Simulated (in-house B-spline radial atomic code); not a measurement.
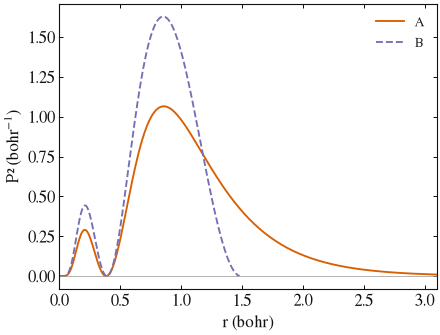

The berkelium ion Bk²⁺ in [Rn] 5f9 (high spin) was computed in two surroundings: the hard spherical wall at 1.49 bohr; the hard spherical wall at 8.96 bohr. All numbers are computed, not measured: non-relativistic PBE, spin-polarised, spherical fractional occupations, point nucleus, hard spherical wall, basis-set limit (an in-house B-spline radial code).

The plot shows P² of the 5f up orbital in both runs.

Assign A and B.

A is the hard spherical wall at 8.96 bohr (⟨r⟩ = 1.11 bohr, eigenvalue −25.1 eV); B is the hard spherical wall at 1.49 bohr (⟨r⟩ = 0.843 bohr, eigenvalue 110.6 eV). The tighter surroundings squeeze the orbital.

Timing: of two timed runs behind this, the shorter took 0.13 s of wall time and the longer 0.14 s, on one thread (processor not recorded).
